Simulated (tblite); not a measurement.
**GFN1-xTB run of CH6NP (SMILES CNP)**

Aim: the electronic atomisation energy of CH6NP at GFN1-xTB, from 5 runs. 

The results are computed with tblite 0.8.0.

18 further runs of the same task are left out: 18 set aside as unsound or not needed.

### 1 Starting point

CH6NP has 9 atoms, charge 0, and is taken as a singlet. As SMILES, `CNP`. The shape is that of a GFN2-xTB optimisation. This is one conformer, not always the lowest.

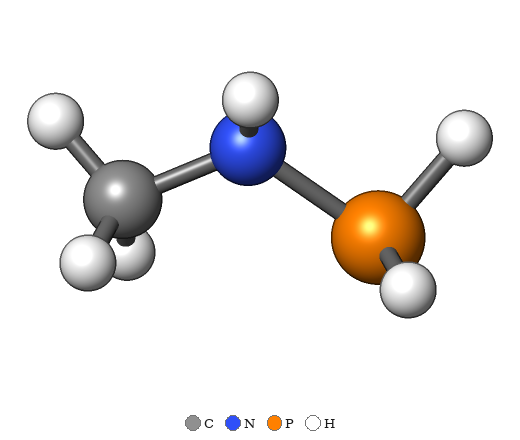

The structure, seen from a chosen angle (carbon grey, nitrogen blue, phosphorus orange, hydrogen white).

### 2 Energy and forces at GFN1-xTB

Contents of calc.py:

```python
import json
import numpy as np
from ase import Atoms
from ase.units import Bohr
from tblite.ase import TBLite
from ase.units import Hartree
from ase.units import Debye

mol = Atoms(["C", "N", "P", "H", "H", "H", "H", "H", "H"], positions=Bohr * np.array([
    [-0.636875, 1.594683, -1.603678],
    [0.813697, -0.358670, -0.337940],
    [-0.708610, -2.413483, 1.611596],
    [-2.436688, 0.788394, -2.191553],
    [0.393838, 2.213380, -3.277900],
    [-1.017107, 3.245567, -0.416080],
    [2.487409, 0.309254, 0.314564],
    [1.369390, -4.024493, 1.876517],
    [-0.265053, -1.354612, 4.024474],
]))
start = mol.get_positions()

mol.calc = TBLite(method="GFN1-xTB", accuracy=0.1, spin_polarization=1.0)
print(f"Potential energy: {mol.get_potential_energy() / Hartree:.6f} Eh")
print(f"Dipole: {np.linalg.norm(mol.get_dipole_moment()) / Debye:.4f} D")
print("Charges:", np.round(mol.get_charges(), 4))
print("Forces (eV/angstrom):")
for a, F in zip(mol, mol.get_forces()):
    print(f"{a.symbol:<2} {F[0]:11.6f} {F[1]:11.6f} {F[2]:11.6f}")
json.dump(dict(energy=mol.get_potential_energy(), forces=mol.get_forces().tolist(), dipole=mol.get_dipole_moment().tolist(), charges=mol.get_charges().tolist(),
               symbols=mol.get_chemical_symbols(), start=start.tolist(), final=mol.positions.tolist()), open("results.json", "w"))
```

Started as:

```sh
python calc.py
```

The log of the run:

```text
------------------------------------------------------------
  cycle        total energy    energy error   density error
------------------------------------------------------------
      1     -11.13339558381  -1.1235353E+01   3.2260966E-01
      2     -11.16610340074  -3.2707817E-02   1.7210315E-01
      3     -11.15311986091   1.2983540E-02   7.9659290E-02
      4     -11.17241057863  -1.9290718E-02   1.6523544E-02
      5     -11.17339652142  -9.8594279E-04   1.9376662E-03
      6     -11.17340138993  -4.8685044E-06   3.4907311E-04
      7     -11.17340197682  -5.8688778E-07   7.3730671E-05
      8     -11.17340199458  -1.7761176E-08   1.0597495E-05
      9     -11.17340199466  -8.2890139E-11   3.2334277E-06
     10     -11.17340199468  -1.7401192E-11   4.0666049E-07
------------------------------------------------------------

 total:                                   0.008 sec
Potential energy: -11.173402 Eh
Dipole: 2.0401 D
Charges: [ 0.0653 -0.3825  0.0616  0.0251  0.0184  0.0138  0.2009  0.0053 -0.0079]
Forces (eV/angstrom):
C    -0.181862    0.179587   -0.184029
N     0.822226    0.309100   -0.120697
P    -0.943562   -0.743978    0.403359
H    -0.089873   -0.016829   -0.040085
H     0.032891    0.039992   -0.072886
H     0.061333   -0.017390    0.107787
H    -0.006599    0.133823   -0.112878
H     0.182980   -0.031794   -0.009580
H     0.122466    0.147488    0.029010
```

It took 0.31 s on 1 thread of Intel Xeon at 2.70GHz, shared host.

### 3 The C atom: the energy at GFN1-xTB

Contents of molecule.xyz:

```xyz
1
start geometry
C      0.000000     0.000000     0.000000
```

Contents of calc.py:

```python
import json
import numpy as np
from tblite.interface import Calculator
from tblite.interface import symbols_to_numbers

symbols = list(map(str, np.loadtxt("molecule.xyz", skiprows=2, usecols=0, dtype=str, ndmin=1)))
numbers = np.array(symbols_to_numbers(symbols))
positions = np.loadtxt("molecule.xyz", skiprows=2, usecols=(1, 2, 3), ndmin=2) / 0.5291772

tb = Calculator("GFN1-xTB", numbers, positions, charge=0, uhf=2)
tb.set("verbosity", 0)
tb.set("accuracy", 0.1)
tb.add("spin-polarization", 1.0)
result = tb.singlepoint()

print(f"Energy: {result.get('energy') * 27.211386:.8f} eV")
eps = np.atleast_2d(result.get("orbital-energies")) * 27.211386
occ = np.atleast_2d(result.get("orbital-occupations"))
filled = occ.sum(axis=0) if eps.shape[0] == 1 else occ[0]
homo = np.nonzero(filled > 0.5)[0].max()
print("  MO   occupation   energy/eV")
for i in range(max(0, homo - 4), min(eps.shape[1], homo + 5)):
    print(f"{i + 1:4d} {filled[i]:10.4f} {eps[0, i]:12.4f}")
mu = result.get("dipole") * 2.541746
print(f"dipole: {np.linalg.norm(mu):.4f} D, components " + " ".join(f"{c:.4f}" for c in mu))
q = result.get("charges")
print("Charges:", " ".join(f"{s}{i + 1}={c:+.4f}" for i, (s, c) in enumerate(zip(symbols, q))))
out = {k: np.asarray(result.get(k)).tolist() for k in ("energy", "gradient", "charges", "dipole", "orbital-energies", "orbital-occupations")}
out.update(symbols=symbols, positions=(positions * 0.529177210903).tolist())
json.dump(out, open("results.json", "w"))
```

Started as:

```sh
python calc.py
```

The log of the run:

```text
Energy: -48.56339345 eV
  MO   occupation   energy/eV
   1     1.0000     -14.9491
   2     0.6667     -11.2868
   3     0.6667     -11.2868
   4     0.6667     -11.2868
dipole: 0.0000 D, components 0.0000 0.0000 0.0000
Charges: C1=+0.0000
```

Run time: 0.25 s. Hardware: 1 thread of Intel Xeon at 2.70GHz, shared host.

### 4 The H atom: a single-point energy at GFN1-xTB

Contents of run.py:

```python
# GFN1-xTB single point
import json
import numpy as np
from tblite.interface import Calculator

symbols = ["H"]
numbers = np.array([1])
positions = np.array([  # bohr
    [0.000000, 0.000000, 0.000000],
])

calculator = Calculator("GFN1-xTB", numbers, positions, charge=0, uhf=1)
calculator.set("accuracy", 0.1)
calculator.add("spin-polarization", 1.0)
res = calculator.singlepoint()

print(f"E(total): {res.get('energy') * 27.211386:.8f} eV")
eps = np.atleast_2d(res.get("orbital-energies")) * 27.211386
occ = np.atleast_2d(res.get("orbital-occupations"))
filled = occ.sum(axis=0) if eps.shape[0] == 1 else occ[0]
homo = np.nonzero(filled > 0.5)[0].max()
print("  MO   occupation   energy/eV")
for i in range(max(0, homo - 4), min(eps.shape[1], homo + 5)):
    print(f"{i + 1:4d} {filled[i]:10.4f} {eps[0, i]:12.4f}")
mu = res.get("dipole") * 2.541746
print(f"dipole: {np.linalg.norm(mu):.4f} D, components " + " ".join(f"{c:.4f}" for c in mu))
q = res.get("charges")
print("Charges:", " ".join(f"{s}{i + 1}={c:+.4f}" for i, (s, c) in enumerate(zip(symbols, q))))
out = {k: np.asarray(res.get(k)).tolist() for k in ("energy", "gradient", "charges", "dipole", "orbital-energies", "orbital-occupations")}
out.update(symbols=symbols, positions=(positions * 0.529177210903).tolist())
json.dump(out, open("results.json", "w"))
```

Run the same way, it converges to -0.43724 Eh (log not shown).

### 5 The N atom: the energy at GFN1-xTB

Contents of geom.xyz:

```xyz
1

N      0.000000     0.000000     0.000000
```

Contents of xtb_job.py:

```python
import json
import numpy as np
from ase.io import read
from tblite.ase import TBLite
from ase.units import kJ, mol as mol_
from ase.units import Debye

system = read("geom.xyz")
start = system.get_positions()

system.calc = TBLite(
    method="GFN1-xTB",
    multiplicity=4,
    accuracy=0.1,
    spin_polarization=1.0,
)
print(f"Energy: {system.get_potential_energy() / (kJ / mol_):.6f} kJ/mol")
print(f"Dipole: {np.linalg.norm(system.get_dipole_moment()) / Debye:.4f} D")
print("Charges:", np.round(system.get_charges(), 4))
json.dump(dict(energy=system.get_potential_energy(), forces=system.get_forces().tolist(), dipole=system.get_dipole_moment().tolist(), charges=system.get_charges().tolist(),
               symbols=system.get_chemical_symbols(), start=start.tolist(), final=system.positions.tolist()), open("results.json", "w"))
```

Started as:

```sh
python xtb_job.py
```

The log of the run:

```text
------------------------------------------------------------
  cycle        total energy    energy error   density error
------------------------------------------------------------
      1     -3.009782917047  -3.0097829E+00   1.5000000E+00
      2     -3.009782917047   0.0000000E+00   9.0000000E-01
      3     -3.009782917047   0.0000000E+00   5.3994601E-05
      4     -3.009782917047   0.0000000E+00   3.7791992E-13
------------------------------------------------------------

 total:                                   0.001 sec
Energy: -7902.183961 kJ/mol
Dipole: 0.0000 D
Charges: [0.]
```

It took 1.1 s on 1 thread of Intel Xeon at 2.70GHz, shared host.

### 6 The P atom: the energy at GFN1-xTB

Contents of job.py:

```python
import json
import numpy as np
from tblite.interface import Calculator
from tblite.interface import symbols_to_numbers

geometry = """
P      0.000000     0.000000     0.000000
"""
lines = [l.split() for l in geometry.strip().splitlines()]
symbols = [l[0] for l in lines]
numbers = np.array(symbols_to_numbers(symbols))
positions = np.array([l[1:4] for l in lines], float) / 0.52917721

calculator = Calculator("GFN1-xTB", numbers, positions, charge=0, uhf=3)
calculator.set("verbosity", 0)
calculator.set("accuracy", 0.1)
calculator.add("spin-polarization", 1.0)
res = calculator.singlepoint()

print(f"total energy: {res.get('energy') * 27.211386:.8f} eV")
eps = np.atleast_2d(res.get("orbital-energies")) * 27.211386
occ = np.atleast_2d(res.get("orbital-occupations"))
filled = occ.sum(axis=0) if eps.shape[0] == 1 else occ[0]
homo = np.nonzero(filled > 0.5)[0].max()
print(f"HOMO {eps[0, homo]:.4f} eV")
if homo + 1 < eps.shape[1]:
    print(f"LUMO {eps[0, homo + 1]:.4f} eV, gap {eps[0, homo + 1] - eps[0, homo]:.4f} eV")
mu = res.get("dipole") * 2.541746
print(f"dipole: {np.linalg.norm(mu):.4f} D, components " + " ".join(f"{c:.4f}" for c in mu))
q = res.get("charges")
print("Charges:", " ".join(f"{s}{i + 1}={c:+.4f}" for i, (s, c) in enumerate(zip(symbols, q))))
out = {k: np.asarray(res.get(k)).tolist() for k in ("energy", "gradient", "charges", "dipole", "orbital-energies", "orbital-occupations")}
out.update(symbols=symbols, positions=(positions * 0.529177210903).tolist())
json.dump(out, open("results.json", "w"))
```

Started as:

```sh
python job.py
```

The log of the run:

```text
total energy: -67.71509173 eV
HOMO -10.6028 eV
LUMO -1.6525 eV, gap 8.9503 eV
dipole: 0.0000 D, components 0.0000 0.0000 0.0000
Charges: P1=+0.0000
```

It took 0.22 s on 1 thread of Intel Xeon at 2.70GHz, shared host.

### 7 Results

Level: GFN1-xTB.

| quantity | value |
| --- | --- |
| molecule: total energy | -11.17340 Eh |
| molecule: dipole moment | 2.04 D |
| molecule: largest force on an atom | 1.267 eV/Å |
| C atom: total energy | -1.78467 Eh |
| C atom: dipole moment | 0.00 D |
| C atom: HOMO energy (as the program lists it) | -11.29 eV |
| C atom: largest force on an atom | 0.000 eV/Å |
| H atom: total energy | -0.43724 Eh |
| H atom: dipole moment | 0.00 D |
| H atom: HOMO energy (as the program lists it) | -12.87 eV |
| H atom: largest force on an atom | 0.000 eV/Å |
| N atom: total energy | -3.00978 Eh |
| N atom: dipole moment | 0.00 D |
| N atom: largest force on an atom | 0.000 eV/Å |
| P atom: total energy | -2.48848 Eh |
| P atom: dipole moment | 0.00 D |
| P atom: HOMO energy (as the program lists it) | -10.60 eV |
| P atom: LUMO energy (as the program lists it) | -1.65 eV |
| P atom: largest force on an atom | 0.000 eV/Å |
| electronic atomisation energy | 34.477 eV |

Taking the molecule apart into free atoms costs 34.48 eV (795 kcal/mol), before zero-point energy and without spin-orbit coupling. The largest force (molecule) is 1.27 eV/Å: the shape isn't a stationary point for this species at this level. Tight-binding and semi-empirical models aren't fitted to free atoms, so this value can be far from the true one. Mulliken charges (molecule) run from -0.38 on N2 to +0.20 on H7.
